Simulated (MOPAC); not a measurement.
**ZnH2S: geometry relaxation**

System: ZnH2S.
Method: PM6-D3H4, closed shell, dispersion D3H4 (MOPAC 23.2.5).

The atoms were displaced at random from an optimised geometry.

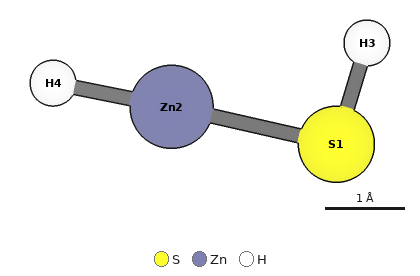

*The starting structure (ball-and-stick view, seen on its broad side; atoms are numbered from 1 in the order of the input). Sticks mark near contacts.*

Bond lengths as drawn: H–S 1.35 Å, H–Zn 1.54 Å and S–Zn 2.16 Å.

**Summary**

- outcome: converged
- total energy: −8.443334 hartree
- dispersion energy: −0.000200 hartree
- heat of formation: 13.85 kcal/mol
- basis functions: 15
- largest force: 0.000 eV/Å
- HOMO: −8.95 eV
- LUMO: −1.43 eV
- dipole moment: 2.82 D
- hardware: 1 thread of Arm Neoverse N1, 16 GiB of memory available, shared host
- peak memory: 0.072 GiB

**Notes**

MOPAC's energies along a path are heats of formation.

**Input (h2szn.mop)**
```
PM6-D3H4 PRECISE GNORM=0.01 SINGLET CYCLES=300 GRADIENTS DISP AUX(PRECISION=9) THREADS=1


S     -0.079911 +1    -1.462621 +1     0.300281 +1
Zn    -0.326907 +1     0.553302 +1    -0.424337 +1
H      1.009204 +1    -1.152965 +1     1.031742 +1
H     -0.558647 +1     1.985692 +1    -0.936802 +1
```

Run as:
```bash
mopac h2szn.mop
```

**The program's output**
```
MOPAC v23.2.5
PM6-D3H4 CALCULATION RESULTS

 *  PM6-D3H4   - CORRECT DISPERSION AND HYDROGEN BOND TERMS USING THE D3H4 METHOD
 *  SINGLET    - SPIN STATE DEFINED AS A SINGLET
 *  PRECISE    - TIGHTER CRITERIA TO BE USED
 *  THREADS=1  - MULTI-THREADING NOT USED
 *  CYCLES=    - DO A MAXIMUM OF 300 STEPS
 *  GNORM      - EXIT WHEN GRADIENT NORM DROPS BELOW 0.010
 *  AUX        - OUTPUT AUXILIARY INFORMATION
 *  GRADIENTS  - ALL GRADIENTS TO BE PRINTED
 *  DISP       - PRINT DISPERSION AND HYDROGEN BOND ENERGIES
PM6-D3H4 PRECISE GNORM=0.01 SINGLET CYCLES=300 GRADIENTS DISP AUX(PRECISION=9) THREADS=1

   ATOM   CHEMICAL          X               Y               Z
  NUMBER   SYMBOL      (ANGSTROMS)     (ANGSTROMS)     (ANGSTROMS)

     1       S         -0.07991100  *  -1.46262100  *   0.30028100  *
     2      Zn         -0.32690700  *   0.55330200  *  -0.42433700  *
     3       H          1.00920400  *  -1.15296500  *   1.03174200  *
     4       H         -0.55864700  *   1.98569200  *  -0.93680200  *

          CARTESIAN COORDINATES

    NO.       ATOM           X           Y           Z

     1         S         -0.0799     -1.4626      0.3003
     2        Zn         -0.3269      0.5533     -0.4243
     3         H          1.0092     -1.1530      1.0317
     4         H         -0.5586      1.9857     -0.9368

           Empirical Formula: H2 S Zn  =     4 atoms

      MOLECULAR POINT GROUP   :   Cs

 SINGLET STATE CALCULATION

      RHF CALCULATION, NO. OF DOUBLY OCCUPIED LEVELS = 5

          Geometry optimization using EF

          DIAGONAL MATRIX USED AS START HESSIAN
```

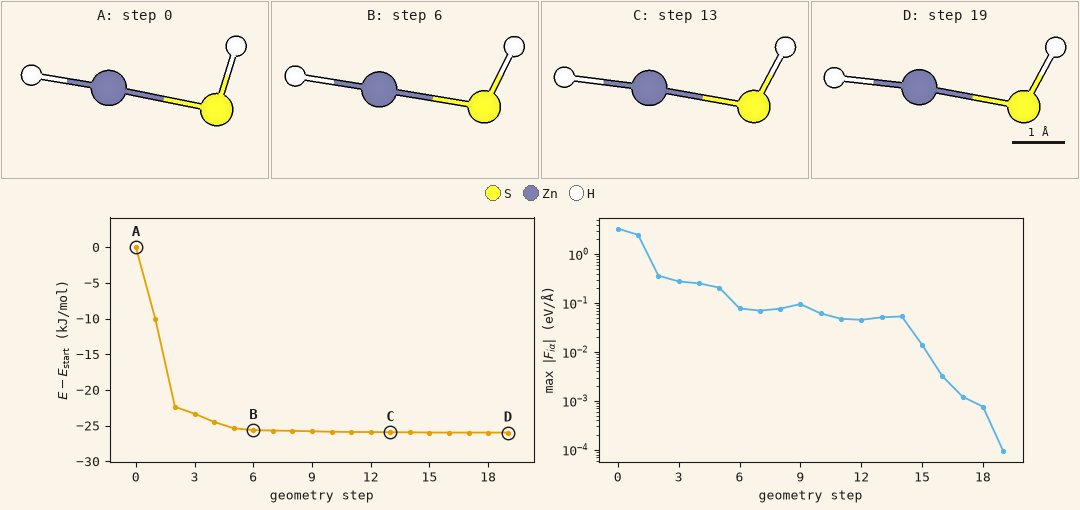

*Frames of the relaxation (ball-and-stick view, seen at a tilt) above the curves, on which the letters mark them (steps are counted from 0).*

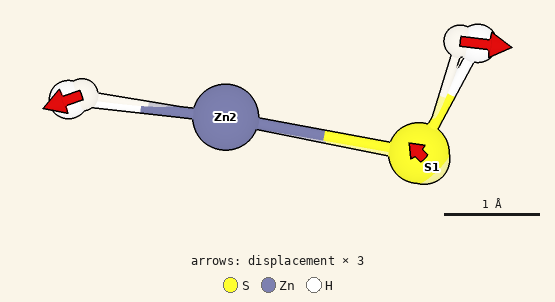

*Start (faint) and end (solid) with the displacements as red arrows, magnified 3 times (ball-and-stick view, seen at a tilt). The two geometries are laid on each other by the best rigid fit.*

The atom that moves furthest after the best rigid fit is H3 (0.19 Å). Largest moves by element: H 0.19 Å, S 0.08 Å, Zn 0.03 Å. Among the contacts that change: Zn2–H4 1.539 → 1.673 Å, S1–Zn2 2.156 → 2.085 Å, S1–H3 1.348 → 1.356 Å. Among the angles that change: Zn2–S1–H3 93.4° → 105.0°, S1–Zn2–H4 177.9° → 175.7°. Over 19 geometry steps the energy falls by 26.0 kJ/mol. Largest force component: 3.3 eV/Å at the start, under 0.0001 eV/Å at the end. (Atoms are counted from 1 in the order of the input.)

```
 CYCLE:     1 TIME:   0.008 TIME LEFT:  2.00D  GRAD.:   110.250 HEAT:  20.05801
 CYCLE:     2 TIME:   0.000 TIME LEFT:  2.00D  GRAD.:    76.555 HEAT:  17.64739
 CYCLE:     3 TIME:   0.000 TIME LEFT:  2.00D  GRAD.:    15.362 HEAT:  14.71357
 CYCLE:     4 TIME:   0.008 TIME LEFT:  2.00D  GRAD.:     9.468 HEAT:  14.48606
 CYCLE:     5 TIME:   0.000 TIME LEFT:  2.00D  GRAD.:    10.157 HEAT:  14.20719
 CYCLE:     6 TIME:   0.008 TIME LEFT:  2.00D  GRAD.:     8.101 HEAT:  13.99707
 CYCLE:     7 TIME:   0.000 TIME LEFT:  2.00D  GRAD.:     3.429 HEAT:  13.93470
 CYCLE:     8 TIME:   0.000 TIME LEFT:  2.00D  GRAD.:     2.604 HEAT:  13.91998
 CYCLE:     9 TIME:   0.008 TIME LEFT:  2.00D  GRAD.:     3.034 HEAT:  13.90942
 CYCLE:    10 TIME:   0.000 TIME LEFT:  2.00D  GRAD.:     3.333 HEAT:  13.89515
 CYCLE:    11 TIME:   0.000 TIME LEFT:  2.00D  GRAD.:     2.407 HEAT:  13.87988
 CYCLE:    12 TIME:   0.008 TIME LEFT:  2.00D  GRAD.:     2.035 HEAT:  13.87249
 CYCLE:    13 TIME:   0.000 TIME LEFT:  2.00D  GRAD.:     1.536 HEAT:  13.87052
 CYCLE:    14 TIME:   0.000 TIME LEFT:  2.00D  GRAD.:     1.908 HEAT:  13.86487
 CYCLE:    15 TIME:   0.008 TIME LEFT:  2.00D  GRAD.:     1.868 HEAT:  13.86121
 CYCLE:    16 TIME:   0.008 TIME LEFT:  2.00D  GRAD.:     0.435 HEAT:  13.85437
 CYCLE:    17 TIME:   0.000 TIME LEFT:  2.00D  GRAD.:     0.104 HEAT:  13.85313
 CYCLE:    18 TIME:   0.000 TIME LEFT:  2.00D  GRAD.:     0.038 HEAT:  13.85311
 CYCLE:    19 TIME:   0.008 TIME LEFT:  2.00D  GRAD.:     0.024 HEAT:  13.85311
 CYCLE:    20 TIME:   0.000 TIME LEFT:  2.00D  GRAD.:     0.003 HEAT:  13.85311

     GRADIENT =  0.00305 IS LESS THAN CUTOFF =  0.01000

 -------------------------------------------------------------------------------
 PM6-D3H4 PRECISE GNORM=0.01 SINGLET CYCLES=300 GRADIENTS DISP AUX(PRECISION=9) THREADS=1

     GEOMETRY OPTIMISED USING EIGENVECTOR FOLLOWING (EF).
     SCF FIELD WAS ACHIEVED

                              PM6-D3H4 CALCULATION

          FINAL HEAT OF FORMATION =         13.85311 KCAL/MOL =      57.96141 KJ/MOL

          TOTAL ENERGY            =      -5298.27170 KCAL/MOL = ELECTRONIC ENERGY + CORE-CORE REPULSION
          ENERGY OF ATOMS         =       5312.25050 KCAL/MOL
                              SUM =         13.97880 KCAL/MOL
          DISPERSION ENERGY       =         -0.12569 KCAL/MOL
                              SUM =         13.85311 KCAL/MOL = FINAL HEAT OF FORMATION

          TOTAL ENERGY            =       -229.75481 EV
          ELECTRONIC ENERGY       =       -400.25963 EV
          CORE-CORE REPULSION     =        170.50483 EV
          COSMO AREA              =         82.59 SQUARE ANGSTROMS
          COSMO VOLUME            =         61.27 CUBIC ANGSTROMS

          GRADIENT NORM           =          0.00305          =       0.00152 PER ATOM
          IONIZATION POTENTIAL    =          8.948375 EV
          HOMO LUMO ENERGIES (EV) =         -8.948 -1.429
          NO. OF FILLED LEVELS    =          5
          MOLECULAR WEIGHT        =         99.4558         POINT GROUP:  Cs

          MOLECULAR DIMENSIONS (Angstroms)

            Atom       Atom       Distance
            H     4    H     3     4.34971
            S     1    H     4     1.11997
            H     4   Zn     2     0.00000

          SCF CALCULATIONS        =         21

          WALL-CLOCK TIME         =      0.078 SECONDS
          COMPUTATION TIME        =      0.051 SECONDS

       FINAL  POINT  AND  DERIVATIVES

   PARAMETER     ATOM    TYPE            VALUE        GRADIENT
      1          1  S    CARTESIAN X    -0.070720     -0.000523  KCAL/ANGSTROM
      2          1  S    CARTESIAN Y    -1.412537      0.002157  KCAL/ANGSTROM
      3          1  S    CARTESIAN Z     0.289222     -0.001031  KCAL/ANGSTROM
      4          2 Zn    CARTESIAN X    -0.325571      0.000338  KCAL/ANGSTROM
      5          2 Zn    CARTESIAN Y     0.534833     -0.001261  KCAL/ANGSTROM
      6          2 Zn    CARTESIAN Z    -0.411743      0.000626  KCAL/ANGSTROM
      7          3  H    CARTESIAN X     1.018618      0.000185  KCAL/ANGSTROM
      8          3  H    CARTESIAN Y    -1.356789     -0.000992  KCAL/ANGSTROM
      9          3  H    CARTESIAN Z     1.094961      0.000434  KCAL/ANGSTROM
     10          4  H    CARTESIAN X    -0.630661     -0.000000  KCAL/ANGSTROM
     11          4  H    CARTESIAN Y     2.055798      0.000096  KCAL/ANGSTROM
     12          4  H    CARTESIAN Z    -1.039076     -0.000030  KCAL/ANGSTROM

   ATOM   CHEMICAL          X               Y               Z
  NUMBER   SYMBOL      (ANGSTROMS)     (ANGSTROMS)     (ANGSTROMS)

     1       S         -0.07071986  *  -1.41253708  *   0.28922167  *
     2      Zn         -0.32557067  *   0.53483290  *  -0.41174339  *
     3       H          1.01861798  *  -1.35678908  *   1.09496051  *
     4       H         -0.63066116  *   2.05579756  *  -1.03907623  *

                             CARTESIAN COORDINATES

   1    S       -0.070719857    -1.412537076     0.289221671
   2   Zn       -0.325570670     0.534832898    -0.411743385
   3    H        1.018617984    -1.356789076     1.094960506
   4    H       -0.630661159     2.055797564    -1.039076229

           Empirical Formula: H2 S Zn  =     4 atoms

      MOLECULAR POINT GROUP   :   Cs

                  EIGENVALUES
 -30.12593 -15.81637 -12.55014  -9.33640  -8.94837  -1.42886  -0.58809   0.99073
   1.40272   2.32430   2.37843   2.47224   2.48851   4.06619   4.41822

              NET ATOMIC CHARGES AND DIPOLE CONTRIBUTIONS

  ATOM NO.   TYPE          CHARGE      No. of ELECS.   s-Pop       p-Pop       d-Pop
    1          S          -0.463148        6.4631     1.89178     4.48171     0.08966
    2         Zn           0.125624        1.8744     1.27265     0.60172
    3          H           0.203010        0.7970     0.79699
    4          H           0.134514        0.8655     0.86549
 DIPOLE           X         Y         Z       TOTAL
 POINT-CHG.     0.547     3.470    -0.495     3.548
 HYBRID        -0.082    -0.717     0.126     0.732
 SUM            0.464     2.753    -0.370     2.817

          ATOMIC ORBITAL ELECTRON POPULATIONS

     Atom    s        px        py        pz      x^2-y^2     xz        z^2       yz        xy
    1  S   1.89178   1.41021   1.47371   1.59778   0.02946   0.05084   0.00242   0.00478   0.00216
    2 Zn   1.27265   0.06711   0.40087   0.13374
    3  H   0.79699
    4  H   0.86549

 *                    *
 * JOB ENDED NORMALLY *
 *                    *

 TOTAL JOB TIME:             0.09 SECONDS

 == MOPAC DONE ==
```

**Trajectory as extended XYZ (Å, eV, eV/Å), 20 frames, from step=0 to step=19**
```
4
Properties=species:S:1:pos:R:3:forces:R:3 step=0 energy=0.86980
S    -0.0799   -1.4626    0.3003   -0.1402   0.7848  -0.3311
Zn   -0.3269    0.5533   -0.4243    0.3067  -3.3230   1.0722
H     1.0092   -1.1530    1.0317    0.3024  -0.3257   0.3119
H    -0.5586    1.9857   -0.9368   -0.4689   2.8639  -1.0530
4
Properties=species:S:1:pos:R:3:forces:R:3 step=1 energy=0.76526
S    -0.0890   -1.3821    0.2643    0.3801  -0.6993   0.4814
Zn   -0.3205    0.4824   -0.3874   -0.4911   2.4851  -1.0876
H     1.0183   -1.1600    1.0377   -0.0777  -0.3497   0.0335
H    -0.5680    2.1096   -1.0372    0.1887  -1.4361   0.5728
4
Properties=species:S:1:pos:R:3:forces:R:3 step=2 energy=0.63804
S    -0.0822   -1.4227    0.2836    0.1193   0.1570   0.0504
Zn   -0.3255    0.5170   -0.4061   -0.1987   0.3633  -0.2501
H     1.0178   -1.1762    1.0425    0.0694  -0.3136   0.1343
H    -0.5656    2.0758   -1.0001    0.0099  -0.2067   0.0654
4
Properties=species:S:1:pos:R:3:forces:R:3 step=3 energy=0.62818
S    -0.0802   -1.4233    0.2863    0.1260   0.1882   0.0430
Zn   -0.3274    0.5210   -0.4103   -0.1173   0.0223  -0.0896
H     1.0212   -1.1967    1.0508    0.0257  -0.2765   0.0919
H    -0.5648    2.0681   -0.9899   -0.0344   0.0659  -0.0453
4
Properties=species:S:1:pos:R:3:forces:R:3 step=4 energy=0.61608
S    -0.0757   -1.4192    0.2896    0.1059   0.1330   0.0384
Zn   -0.3313    0.5243   -0.4157   -0.0133  -0.2024   0.0550
H     1.0262   -1.2439    1.0672   -0.0225  -0.1834   0.0310
H    -0.5642    2.0656   -0.9814   -0.0701   0.2529  -0.1245
4
Properties=species:S:1:pos:R:3:forces:R:3 step=5 energy=0.60697
S    -0.0697   -1.4133    0.2927    0.0740   0.0278   0.0417
Zn   -0.3358    0.5266   -0.4201    0.0661  -0.1674   0.1071
H     1.0300   -1.3031    1.0857   -0.0677  -0.0673  -0.0336
H    -0.5650    2.0723   -0.9822   -0.0724   0.2069  -0.1152
4
Properties=species:S:1:pos:R:3:forces:R:3 step=6 energy=0.60427
S    -0.0665   -1.4118    0.2938   -0.0009  -0.0153   0.0002
Zn   -0.3377    0.5280   -0.4205    0.0778  -0.0235   0.0722
H     1.0288   -1.3296    1.0917   -0.0238  -0.0148  -0.0144
H    -0.5670    2.0796   -0.9915   -0.0531   0.0536  -0.0580
4
Properties=species:S:1:pos:R:3:forces:R:3 step=7 energy=0.60363
S    -0.0658   -1.4125    0.2936   -0.0277  -0.0127  -0.0168
Zn   -0.3378    0.5290   -0.4193    0.0699   0.0467   0.0391
H     1.0278   -1.3355    1.0924   -0.0021  -0.0054  -0.0003
H    -0.5692    2.0817   -1.0007   -0.0401  -0.0287  -0.0220
4
Properties=species:S:1:pos:R:3:forces:R:3 step=8 energy=0.60317
S    -0.0656   -1.4137    0.2928   -0.0308   0.0011  -0.0183
Zn   -0.3374    0.5302   -0.4174    0.0609   0.0767   0.0131
H     1.0271   -1.3381    1.0925    0.0009  -0.0052   0.0023
H    -0.5723    2.0806   -1.0115   -0.0310  -0.0726   0.0029
4
Properties=species:S:1:pos:R:3:forces:R:3 step=9 energy=0.60255
S    -0.0658   -1.4151    0.2910   -0.0260   0.0203  -0.0124
Zn   -0.3364    0.5324   -0.4139    0.0499   0.0811  -0.0158
H     1.0259   -1.3419    1.0925   -0.0017  -0.0062   0.0013
H    -0.5785    2.0752   -1.0292   -0.0222  -0.0952   0.0268
4
Properties=species:S:1:pos:R:3:forces:R:3 step=10 energy=0.60189
S    -0.0664   -1.4159    0.2881   -0.0143   0.0321   0.0032
Zn   -0.3344    0.5352   -0.4089    0.0398   0.0364  -0.0364
H     1.0238   -1.3474    1.0922   -0.0072  -0.0073  -0.0016
H    -0.5892    2.0624   -1.0529   -0.0183  -0.0613   0.0347
4
Properties=species:S:1:pos:R:3:forces:R:3 step=11 energy=0.60157
S    -0.0672   -1.4135    0.2867   -0.0092   0.0045   0.0134
Zn   -0.3328    0.5351   -0.4076    0.0477  -0.0454  -0.0060
H     1.0223   -1.3504    1.0923   -0.0071  -0.0042  -0.0014
H    -0.5957    2.0525   -1.0554   -0.0315   0.0451  -0.0060
4
Properties=species:S:1:pos:R:3:forces:R:3 step=12 energy=0.60148
S    -0.0672   -1.4132    0.2870   -0.0119  -0.0003   0.0110
Zn   -0.3328    0.5347   -0.4081    0.0454  -0.0225  -0.0109
H     1.0223   -1.3507    1.0925   -0.0050  -0.0027  -0.0003
H    -0.5957    2.0545   -1.0533   -0.0284   0.0255   0.0002
4
Properties=species:S:1:pos:R:3:forces:R:3 step=13 energy=0.60124
S    -0.0677   -1.4116    0.2880   -0.0230  -0.0259   0.0024
Zn   -0.3316    0.5333   -0.4099    0.0312   0.0510  -0.0244
H     1.0213   -1.3534    1.0935    0.0075   0.0042   0.0065
H    -0.6020    2.0592   -1.0454   -0.0157  -0.0292   0.0155
4
Properties=species:S:1:pos:R:3:forces:R:3 step=14 energy=0.60108
S    -0.0683   -1.4114    0.2882   -0.0213  -0.0279   0.0015
Zn   -0.3304    0.5334   -0.4102    0.0235   0.0532  -0.0236
H     1.0206   -1.3544    1.0937    0.0092   0.0044   0.0073
H    -0.6079    2.0587   -1.0440   -0.0113  -0.0298   0.0148
4
Properties=species:S:1:pos:R:3:forces:R:3 step=15 energy=0.60078
S    -0.0718   -1.4120    0.2893    0.0040  -0.0046   0.0002
Zn   -0.3234    0.5349   -0.4120   -0.0141   0.0069  -0.0019
H     1.0174   -1.3582    1.0952    0.0025  -0.0005   0.0015
H    -0.6405    2.0541   -1.0378    0.0075  -0.0018   0.0002
4
Properties=species:S:1:pos:R:3:forces:R:3 step=16 energy=0.60073
S    -0.0708   -1.4123    0.2891   -0.0008  -0.0032   0.0003
Zn   -0.3255    0.5347   -0.4116   -0.0006   0.0022  -0.0010
H     1.0185   -1.3569    1.0949    0.0012   0.0001   0.0009
H    -0.6310    2.0554   -1.0392    0.0001   0.0009  -0.0002
4
Properties=species:S:1:pos:R:3:forces:R:3 step=17 energy=0.60073
S    -0.0707   -1.4125    0.2892   -0.0002  -0.0012   0.0002
Zn   -0.3256    0.5348   -0.4117   -0.0001   0.0009  -0.0004
H     1.0186   -1.3569    1.0949    0.0003   0.0002   0.0002
H    -0.6307    2.0557   -1.0392    0.0000   0.0001   0.0000
4
Properties=species:S:1:pos:R:3:forces:R:3 step=18 energy=0.60073
S    -0.0707   -1.4126    0.2892   -0.0001   0.0008  -0.0003
Zn   -0.3256    0.5349   -0.4118    0.0001  -0.0005   0.0002
H     1.0186   -1.3567    1.0950    0.0001  -0.0001   0.0001
H    -0.6306    2.0559   -1.0390    0.0000  -0.0001   0.0000
4
Properties=species:S:1:pos:R:3:forces:R:3 step=19 energy=0.60073
S    -0.0707   -1.4125    0.2892    0.0000  -0.0001   0.0000
Zn   -0.3256    0.5348   -0.4117    0.0000   0.0001   0.0000
H     1.0186   -1.3568    1.0950    0.0000   0.0000   0.0000
H    -0.6307    2.0558   -1.0391    0.0000   0.0000   0.0000
```

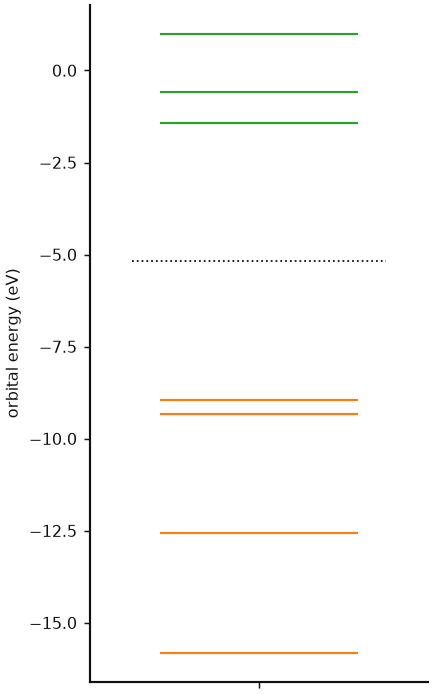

*Orbital energies near the frontier; the dotted line parts filled from empty levels, and levels within 0.02 eV of each other stand side by side.*

Highest filled −8.95 eV, lowest empty −1.43 eV, 7.52 eV apart.
